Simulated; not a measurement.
Li$_{2}$Ga$_{30}$As$_{32}$: geometry relaxation (part 1 of 2)

System: Li$_{2}$Ga$_{30}$As$_{32}$ (defect cell, 64 atoms in the cell).
Method: DFT, PBEsol, PAW, plane waves.

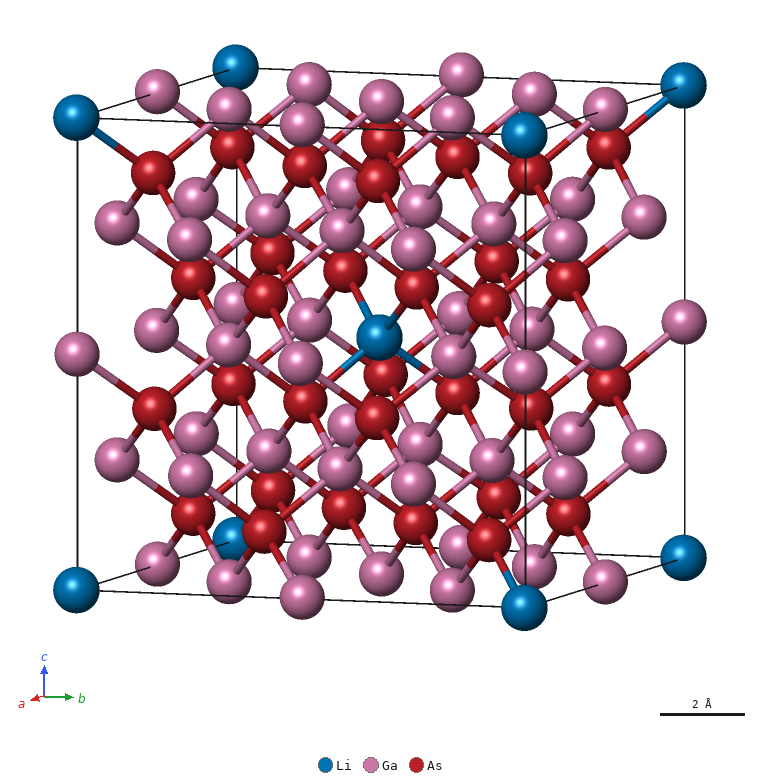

The starting structure (ball-and-stick view of the cell of the calculation, seen slightly off an axis). An atom can appear more than once, as a periodic image. Near neighbours in the periodic cell (some may lie outside the picture): Li has 4 As at 2.42 to 2.50 Å; Ga has 4 As at 2.37 to 2.54 Å; As has 3 Ga at 2.40 to 2.50 Å and 1 Li at 2.42 to 2.50 Å; As has 4 Ga at 2.37 to 2.54 Å.

The input
```yaml
crystal:
  lattice:
    - [11.320000, 0.000000, 0.000000]
    - [0.000000, 11.320000, 0.000000]
    - [0.000000, 0.000000, 11.320000]
  atoms:
    - { symbol: Li, position: [0.000500, 0.997746, 0.999891] }
    - { symbol: Li, position: [0.502173, 0.497227, 0.500492] }
    - { symbol: Ga, position: [0.000435, 0.999290, 0.499187] }
    - { symbol: Ga, position: [0.998336, 0.501017, 0.003491] }
    - { symbol: Ga, position: [0.001068, 0.497770, 0.498385] }
    - { symbol: Ga, position: [0.499353, 0.000533, 0.001922] }
    - { symbol: Ga, position: [0.499378, 0.998778, 0.496700] }
    - { symbol: Ga, position: [0.499967, 0.500978, 0.000024] }
    - { symbol: Ga, position: [0.249700, 0.250653, 0.999831] }
    - { symbol: Ga, position: [0.250140, 0.251672, 0.501492] }
    - { symbol: Ga, position: [0.250021, 0.753393, 0.998403] }
    - { symbol: Ga, position: [0.250344, 0.748034, 0.501013] }
    - { symbol: Ga, position: [0.749724, 0.249594, 0.000588] }
    - { symbol: Ga, position: [0.749312, 0.248229, 0.501704] }
    - { symbol: Ga, position: [0.750130, 0.747963, 0.001474] }
    - { symbol: Ga, position: [0.752768, 0.752045, 0.496589] }
    - { symbol: Ga, position: [0.247742, 0.997861, 0.251040] }
    - { symbol: Ga, position: [0.251052, 0.998679, 0.747566] }
    - { symbol: Ga, position: [0.250014, 0.498371, 0.247692] }
    - { symbol: Ga, position: [0.251377, 0.498523, 0.750692] }
    - { symbol: Ga, position: [0.750103, 0.999773, 0.249097] }
    - { symbol: Ga, position: [0.749908, 0.999682, 0.750657] }
    - { symbol: Ga, position: [0.749868, 0.497240, 0.248783] }
    - { symbol: Ga, position: [0.751072, 0.502106, 0.753388] }
    - { symbol: Ga, position: [0.001496, 0.253136, 0.251607] }
    - { symbol: Ga, position: [0.999927, 0.250154, 0.751046] }
    - { symbol: Ga, position: [0.998780, 0.749532, 0.252539] }
    - { symbol: Ga, position: [0.001655, 0.750610, 0.749807] }
    - { symbol: Ga, position: [0.500847, 0.249930, 0.250680] }
    - { symbol: Ga, position: [0.503595, 0.248472, 0.748994] }
    - { symbol: Ga, position: [0.501190, 0.748006, 0.249445] }
    - { symbol: Ga, position: [0.498395, 0.751145, 0.750130] }
    - { symbol: As, position: [0.123494, 0.125097, 0.123113] }
    - { symbol: As, position: [0.127064, 0.125181, 0.625881] }
    - { symbol: As, position: [0.122168, 0.628505, 0.127085] }
    - { symbol: As, position: [0.125249, 0.624946, 0.627038] }
    - { symbol: As, position: [0.620839, 0.123588, 0.126176] }
    - { symbol: As, position: [0.626634, 0.125865, 0.625992] }
    - { symbol: As, position: [0.628039, 0.623003, 0.126091] }
    - { symbol: As, position: [0.625876, 0.624354, 0.624429] }
    - { symbol: As, position: [0.376569, 0.373292, 0.122433] }
    - { symbol: As, position: [0.376213, 0.376563, 0.624293] }
    - { symbol: As, position: [0.371297, 0.872543, 0.126997] }
    - { symbol: As, position: [0.376539, 0.873402, 0.624675] }
    - { symbol: As, position: [0.876787, 0.373450, 0.124849] }
    - { symbol: As, position: [0.874446, 0.376075, 0.622574] }
    - { symbol: As, position: [0.876255, 0.875007, 0.125632] }
    - { symbol: As, position: [0.875122, 0.874880, 0.622783] }
    - { symbol: As, position: [0.373815, 0.125826, 0.374859] }
    - { symbol: As, position: [0.375754, 0.123910, 0.876185] }
    - { symbol: As, position: [0.373767, 0.625877, 0.374382] }
    - { symbol: As, position: [0.372600, 0.625366, 0.874250] }
    - { symbol: As, position: [0.874785, 0.127212, 0.375149] }
    - { symbol: As, position: [0.872117, 0.123314, 0.873951] }
    - { symbol: As, position: [0.874403, 0.624255, 0.374353] }
    - { symbol: As, position: [0.873798, 0.625664, 0.876088] }
    - { symbol: As, position: [0.123901, 0.376670, 0.377316] }
    - { symbol: As, position: [0.128867, 0.372552, 0.874010] }
    - { symbol: As, position: [0.124807, 0.875506, 0.375350] }
    - { symbol: As, position: [0.125252, 0.875003, 0.877317] }
    - { symbol: As, position: [0.623467, 0.375087, 0.373797] }
    - { symbol: As, position: [0.624733, 0.374040, 0.872000] }
    - { symbol: As, position: [0.622221, 0.878620, 0.377634] }
    - { symbol: As, position: [0.623109, 0.876618, 0.875224] }
  symmetry: { detect: false }
kpoints:
  mp_grid: { grid: [1, 1, 1], shift: [0.25, 0.25, 0.25] }
hamiltonian:
  xc: pbesol
scf:
  occupations: { method: fermi_dirac, width: 0.01 }
relax:
  f_tol: 0.03
  max_steps: 80
  escape_saddle: false
  adjacent_minimum: "off"
output:
  forces: true
  eigenvalues: true
  populations: true
```

Machine: 1 × NVIDIA H100 80GB HBM3, 4 threads of AMD EPYC, 45 GiB of memory available, shared host.

Launch command:
```bash
dft run in.yaml --threads 4 --pin off --max-ram 42750MiB --runs-dir r --events-out ev --progress --plain --backend cuda --devices 0, --max-vram 37GiB
```

The program's output
```
Pseudopotentials: kind: paw
Functional definition: PBEsol
  exchange = pbesol_x
  correlation = pbesol_c
Crystal: 64 atoms, lattice volume = 1450.572 Å³
Basis set: ecut = 420 eV, 28353 PW (Γ), exchange–correlation on 160×160×160 points (8 copies of the dense FFT grid, shifted against one another)
Bands: 526, of which v1, the nominal top of the filled ones, is band 438 counted from 1 (437 counted from 0)
Symmetry: 1 space group operations
k-points: 1
Non-local potential: Li, projectors of the file, l = 0: 3, l = 1: 2, l = 2: 1
Non-local potential: Ga, projectors of the file, l = 0: 2, l = 1: 2, l = 2: 3, l = 3: 1
Non-local potential: As, projectors of the file, l = 0: 2, l = 1: 2, l = 2: 3, l = 3: 1
PAW form: soft (Blöchl's): semilocal exchange-correlation on the pseudo side does not see the compensation charge
PAW frozen core: Ga, regenerated for the run's functional, and the local potential with it (the file was generated under x = pbe(κ = 0.804, μ = 0.2195149727645171), c = pbe(β = 0.06672455060314922))
PAW frozen core: As, regenerated for the run's functional, and the local potential with it (the file was generated under x = pbe(κ = 0.804, μ = 0.2195149727645171), c = pbe(β = 0.06672455060314922))
PAW one-centre angular grid: Li, 110 points (default); XC on 64 Gauss nodes
PAW one-centre angular grid: Ga, 590 points (default); XC on 64 Gauss nodes
PAW one-centre angular grid: As, 590 points (default); XC on 64 Gauss nodes
Initial density: superposition of atomic densities (neutral atoms: chi_scale 0, normalization atom), corrected by the library's trained network
Initial wavefunctions: pseudopotential atomic-orbital guess
Functional: x = pbesol(κ = 0.804, μ = 0.12345679012345678), c = pbesol(β = 0.046)
SCF iter   1: F=—  HF=-266736.579732 eV  |F-HF|=—  |Δ(HF+E_count)|=         —  Δρ=5.25e-3  dr2=1.01e0  ethr=1.77e-3  ⟨swp⟩=6.0  Hψ=1746  notcnv=0
preconditioner: auto → Resta (q_TF=auto, 2.508 Å⁻¹)  ε∞=3.6  [insulator: Δε(μ)=0.432 eV  Ē_g=14.199 eV  σ=0.010 eV  W_gap=1.00  n_scr=388 (ndim 8)  ℏωp=22.9 eV  f_vac=0.085  D(μ)=0.00/eV (n_scr^D=0)  ε∞_Penn≈3.6]
SCF iter   2: F=—  HF=-266736.339092 eV  |F-HF|=—  |Δ(HF+E_count)|=   2.41e-1  Δρ=2.38e-3  dr2=1.39e-1  ethr=1.15e-4  ⟨swp⟩=2.0  Hψ=652  notcnv=0  defer=81
SCF iter   3: F=—  HF=-266736.318543 eV  |F-HF|=—  |Δ(HF+E_count)|=   2.05e-2  Δρ=1.17e-3  dr2=5.54e-2  ethr=1.59e-5  ⟨swp⟩=2.0  Hψ=766  notcnv=0  defer=81
SCF iter   4: F=—  HF=-266736.318616 eV  |F-HF|=—  |Δ(HF+E_count)|=   7.30e-5  Δρ=6.83e-4  dr2=3.63e-2  ethr=6.33e-6  ⟨swp⟩=2.0  Hψ=768  notcnv=0  defer=81
SCF iter   5: F=—  HF=-266736.318131 eV  |F-HF|=—  |Δ(HF+E_count)|=   4.86e-4  Δρ=2.70e-4  dr2=2.31e-3  ethr=4.14e-6  ⟨swp⟩=2.0  Hψ=518  notcnv=0  defer=81
SCF iter   6: F=—  HF=-266736.315636 eV  |F-HF|=—  |Δ(HF+E_count)|=   2.49e-3  Δρ=1.12e-4  dr2=2.33e-4  ethr=2.63e-7  ⟨swp⟩=2.0  Hψ=836  notcnv=0  defer=81
SCF iter   7: F=—  HF=-266736.315783 eV  |F-HF|=—  |Δ(HF+E_count)|=   1.47e-4  Δρ=3.68e-5  dr2=2.91e-5  ethr=2.66e-8  ⟨swp⟩=2.0  Hψ=834  notcnv=0  defer=81
SCF iter   8: F=-266736.315798 eV  HF=-266736.315800 eV  |F-HF|=1.95e-6  |Δ(HF+E_count)|=   1.66e-5  Δρ=1.73e-5  dr2=7.94e-6  ethr=2.57e-9  ⟨swp⟩=10.0  Hψ=2632  notcnv=0
SCF 1 converged in 8 iterations: F = -266736.315798 eV  dr2 = 7.94e-6
  greatest PAW one-centre occupation: 1.000 electrons in one spin orbital (limit 2), on the Li atom at site 0 (counted from 0), in its partial waves of l = 0
relax step   1: F+E_penalty+E_count = -266736.31579763 eV  Δ(F+E_penalty+E_count) = +0.000e0 eV  max|allowed force component| = 7.430e-1 eV/Å  Δτ_max = 0.0000 Å  (8 SCF iters, dr2 threshold 2.25e-5 eV, accepted)
Initial density: handed on by an earlier stage of this run
Initial wavefunctions: those handed on with the density
iter 1 solved again at ethr=2.18e-5 eV; its pass at ethr=3.10e-3 eV (dr2=1.91e-1 eV) is discarded
SCF iter   1: F=—  HF=-266736.861619 eV  |F-HF|=—  |Δ(HF+E_count)|=         —  Δρ=5.47e-3  dr2=1.90e-1  ethr=2.18e-5  ⟨swp⟩=2.0  Hψ=1589  notcnv=0  defer=81
preconditioner: auto → Resta (q_TF=auto, 2.508 Å⁻¹)  ε∞=3.6  [insulator: Δε(μ)=0.456 eV  Ē_g=14.218 eV  σ=0.010 eV  W_gap=1.00  n_scr=388 (ndim 8)  ℏωp=22.9 eV  f_vac=0.065  D(μ)=0.00/eV (n_scr^D=0)  ε∞_Penn≈3.6]
SCF iter   2: F=—  HF=-266736.827349 eV  |F-HF|=—  |Δ(HF+E_count)|=   3.43e-2  Δρ=2.73e-3  dr2=4.19e-2  ethr=2.17e-5  ⟨swp⟩=2.0  Hψ=674  notcnv=0  defer=81
SCF iter   3: F=—  HF=-266736.825645 eV  |F-HF|=—  |Δ(HF+E_count)|=   1.70e-3  Δρ=5.59e-4  dr2=1.24e-2  ethr=4.79e-6  ⟨swp⟩=2.0  Hψ=768  notcnv=0  defer=81
SCF iter   4: F=—  HF=-266736.823143 eV  |F-HF|=—  |Δ(HF+E_count)|=   2.50e-3  Δρ=2.24e-4  dr2=2.21e-3  ethr=1.42e-6  ⟨swp⟩=2.0  Hψ=765  notcnv=0  defer=81
SCF iter   5: F=—  HF=-266736.823100 eV  |F-HF|=—  |Δ(HF+E_count)|=   4.27e-5  Δρ=1.08e-4  dr2=6.76e-4  ethr=2.52e-7  ⟨swp⟩=2.0  Hψ=753  notcnv=0  defer=81
SCF iter   6: F=—  HF=-266736.823030 eV  |F-HF|=—  |Δ(HF+E_count)|=   6.95e-5  Δρ=3.50e-5  dr2=3.62e-5  ethr=7.72e-8  ⟨swp⟩=2.0  Hψ=840  notcnv=0  defer=81
SCF iter   7: F=-266736.823032 eV  HF=-266736.823035 eV  |F-HF|=2.95e-6  |Δ(HF+E_count)|=   4.49e-6  Δρ=1.38e-5  dr2=7.77e-6  ethr=3.94e-9  ⟨swp⟩=9.0  Hψ=2023  notcnv=0
SCF 2 converged in 7 iterations: F = -266736.823032 eV  dr2 = 7.77e-6
  greatest PAW one-centre occupation: 1.000 electrons in one spin orbital (limit 2), on the Li atom at site 1 (counted from 0), in its partial waves of l = 0
relax step   2: F+E_penalty+E_count = -266736.82303201 eV  Δ(F+E_penalty+E_count) = -5.072e-1 eV  max|allowed force component| = 1.765e-1 eV/Å  Δτ_max = 0.1288 Å  (7 SCF iters, dr2 threshold 3.45e-5 eV, accepted)
SCF iter   1: F=—  HF=-266736.860278 eV  |F-HF|=—  |Δ(HF+E_count)|=         —  Δρ=1.51e-3  dr2=1.81e-2  ethr=1.60e-5  ⟨swp⟩=4.0  Hψ=755  notcnv=0  defer=81
preconditioner: auto → Resta (q_TF=auto, 2.508 Å⁻¹)  ε∞=3.6  [insulator: Δε(μ)=0.454 eV  Ē_g=14.213 eV  σ=0.010 eV  W_gap=1.00  n_scr=388 (ndim 8)  ℏωp=22.9 eV  f_vac=0.065  D(μ)=0.00/eV (n_scr^D=0)  ε∞_Penn≈3.6]
SCF iter   2: F=—  HF=-266736.855623 eV  |F-HF|=—  |Δ(HF+E_count)|=   4.65e-3  Δρ=7.36e-4  dr2=3.40e-3  ethr=2.06e-6  ⟨swp⟩=2.0  Hψ=621  notcnv=0  defer=81
SCF iter   3: F=—  HF=-266736.857111 eV  |F-HF|=—  |Δ(HF+E_count)|=   1.49e-3  Δρ=2.21e-4  dr2=1.53e-3  ethr=3.88e-7  ⟨swp⟩=2.0  Hψ=763  notcnv=0  defer=81
SCF iter   4: F=—  HF=-266736.857669 eV  |F-HF|=—  |Δ(HF+E_count)|=   5.58e-4  Δρ=7.28e-5  dr2=2.24e-4  ethr=1.75e-7  ⟨swp⟩=2.0  Hψ=755  notcnv=0  defer=81
SCF iter   5: F=—  HF=-266736.857660 eV  |F-HF|=—  |Δ(HF+E_count)|=   8.64e-6  Δρ=3.10e-5  dr2=2.72e-5  ethr=2.56e-8  ⟨swp⟩=2.0  Hψ=755  notcnv=0  defer=81
SCF iter   6: F=—  HF=-266736.857659 eV  |F-HF|=—  |Δ(HF+E_count)|=   1.29e-6  Δρ=9.83e-6  dr2=2.47e-6  ethr=3.10e-9  ⟨swp⟩=2.0  Hψ=761  notcnv=0  defer=81
SCF iter   7: F=-266736.857659 eV  HF=-266736.857659 eV  |F-HF|=8.11e-8  |Δ(HF+E_count)|=   2.85e-8  Δρ=3.85e-6  dr2=4.53e-7  ethr=2.22e-10  ⟨swp⟩=10.0  Hψ=2030  notcnv=0
SCF 3 converged in 7 iterations: F = -266736.857659 eV  dr2 = 4.53e-7
relax step   3: F+E_penalty+E_count = -266736.85765909 eV  Δ(F+E_penalty+E_count) = -3.463e-2 eV  max|allowed force component| = 4.223e-2 eV/Å  Δτ_max = 0.0331 Å  (7 SCF iters, dr2 threshold 1.95e-6 eV, accepted)
SCF iter   1: F=—  HF=-266736.859143 eV  |F-HF|=—  |Δ(HF+E_count)|=         —  Δρ=6.29e-4  dr2=3.71e-3  ethr=4.48e-6  ⟨swp⟩=3.0  Hψ=1065  notcnv=0  defer=81
preconditioner: auto → Resta (q_TF=auto, 2.508 Å⁻¹)  ε∞=3.6  [insulator: Δε(μ)=0.457 eV  Ē_g=14.210 eV  σ=0.010 eV  W_gap=1.00  n_scr=388 (ndim 8)  ℏωp=22.9 eV  f_vac=0.065  D(μ)=0.00/eV (n_scr^D=0)  ε∞_Penn≈3.6]
SCF iter   2: F=—  HF=-266736.858417 eV  |F-HF|=—  |Δ(HF+E_count)|=   7.27e-4  Δρ=3.07e-4  dr2=6.57e-4  ethr=4.23e-7  ⟨swp⟩=2.0  Hψ=622  notcnv=0  defer=81
SCF iter   3: F=—  HF=-266736.858382 eV  |F-HF|=—  |Δ(HF+E_count)|=   3.50e-5  Δρ=7.82e-5  dr2=2.47e-4  ethr=7.50e-8  ⟨swp⟩=2.0  Hψ=882  notcnv=0  defer=81
SCF iter   4: F=—  HF=-266736.858329 eV  |F-HF|=—  |Δ(HF+E_count)|=   5.27e-5  Δρ=3.13e-5  dr2=3.87e-5  ethr=2.82e-8  ⟨swp⟩=2.0  Hψ=755  notcnv=0  defer=81
SCF iter   5: F=—  HF=-266736.860731 eV  |F-HF|=—  |Δ(HF+E_count)|=   2.40e-3  Δρ=1.28e-5  dr2=4.59e-6  ethr=4.42e-9  ⟨swp⟩=2.0  Hψ=758  notcnv=0  defer=81
SCF iter   6: F=—  HF=-266736.860730 eV  |F-HF|=—  |Δ(HF+E_count)|=   4.74e-7  Δρ=4.00e-6  dr2=3.41e-7  ethr=5.24e-10  ⟨swp⟩=2.0  Hψ=761  notcnv=0  defer=81
SCF iter   7: F=-266736.860730 eV  HF=-266736.860730 eV  |F-HF|=2.10e-8  |Δ(HF+E_count)|=   2.04e-9  Δρ=1.52e-6  dr2=6.79e-8  ethr=1.14e-11  ⟨swp⟩=9.0  Hψ=2380  notcnv=0
SCF 4 converged in 7 iterations: F = -266736.860730 eV  dr2 = 6.79e-8
relax step   4: F+E_penalty+E_count = -266736.86073036 eV  Δ(F+E_penalty+E_count) = -3.071e-3 eV  max|allowed force component| = 1.221e-2 eV/Å  Δτ_max = 0.0211 Å  (7 SCF iters, accepted)
```

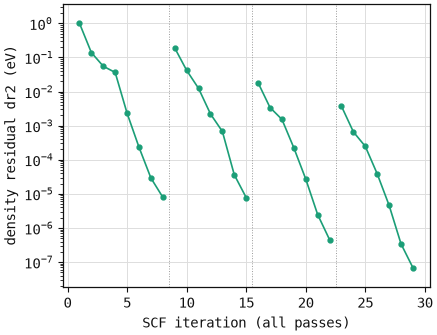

Convergence of the self-consistent field: density residual dr2 against the SCF iteration. The dotted lines part the SCF passes of the relaxation: geometry steps, rejected trials and re-solves on a re-selected basis. The passes take 8, 7, 7 and 7 iterations.

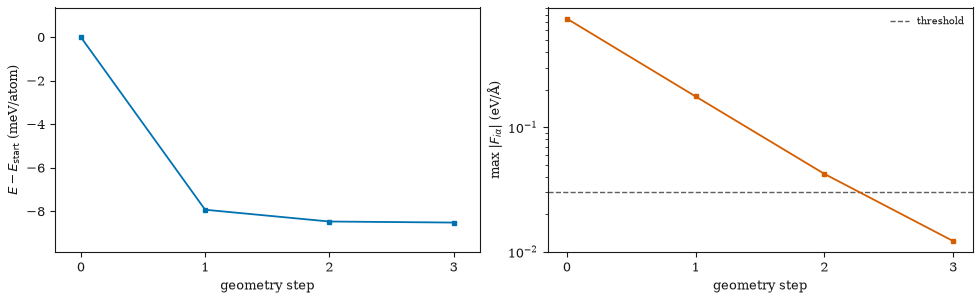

Progress of the relaxation, step by step (the first geometry is step 0 here and step 1 in the log).

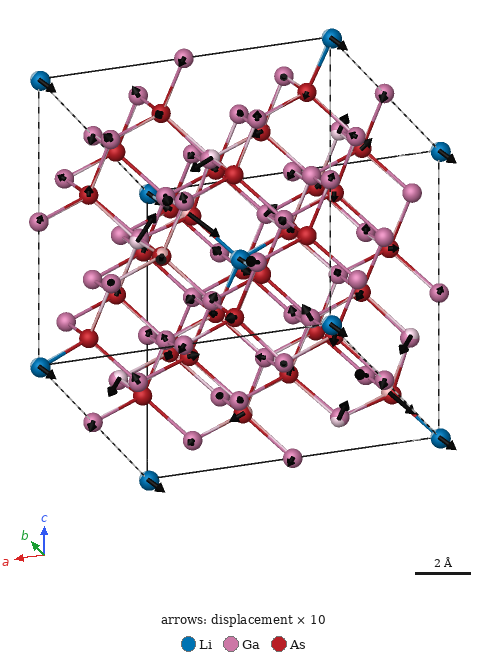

Start (faint) and end (solid) with the displacements as black arrows, magnified 10 times (ball-and-stick view of the cell of the calculation, seen at an oblique angle). The largest moves, 0.14 Å, are those of Ga16 and As40. Largest moves by element: As 0.14 Å, Ga 0.14 Å, Li 0.09 Å. The cell doesn't change. Distances before and after: Ga7–As63 2.367 → 2.459 Å, Ga4–As58 2.539 → 2.459 Å, Ga7–As38 2.507 → 2.439 Å, Ga16–As40 2.499 → 2.432 Å. Among the angles that change: As40–Ga32–As64 109.3° → 115.6°, Li1–As33–Ga17 108.3° → 114.0°, As40–Ga24–As56 110.3° → 115.5°. After 3 geometry steps the energy has fallen by 8.5 meV per atom. Largest force component: 0.74 eV/Å at the start, 0.012 eV/Å at the end. (Atoms are counted from 1 in the order of the input.)

The PBEsol relaxation behind this (64 atoms in its input) took 11 s (wall time) on one NVIDIA H100 GPU, with 4 threads of AMD EPYC 7R13. The machine was shared with other jobs. The program was a development build.
